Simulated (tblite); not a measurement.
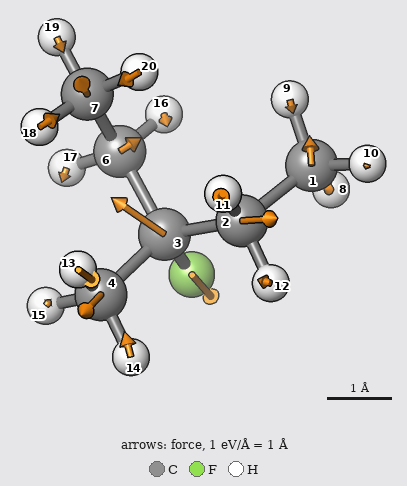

Starting geometry of C6H13F with the computed forces as orange arrows. A ball-and-stick model, seen face on.

Computed with tblite, GFN2-xTB geometry optimisation, gas phase. 

Is this structure relaxed? If not, where do the atoms go?

Answer. It isn't relaxed: the largest force vector, on C atoms, is 1.13 eV/Å. The final displacements follow the starting forces only in part (cosine between the two patterns 0.47). The atom that moves furthest after the best rigid fit is an H atom (0.059 Å). Largest moves by element: H 0.059 Å, C 0.027 Å, F 0.026 Å. Among the contacts that change: C–F 1.365 → 1.403 Å, C–H 1.114 → 1.085 Å, C–C 1.549 → 1.533 Å, C–H 1.100 → 1.092 Å. Among the angles between lasting bonds that change: C–C–H 110.8° → 108.7°. After 32 geometry steps the energy has fallen by 7.84 kJ/mol.

Time and hardware: the GFN2-xTB geometry optimisation behind this (20 atoms in its input) took 0.24 s on one thread of Intel Xeon Platinum 8375C, with a peak memory of 0.18 GiB. The host was shared, so the time is rough.
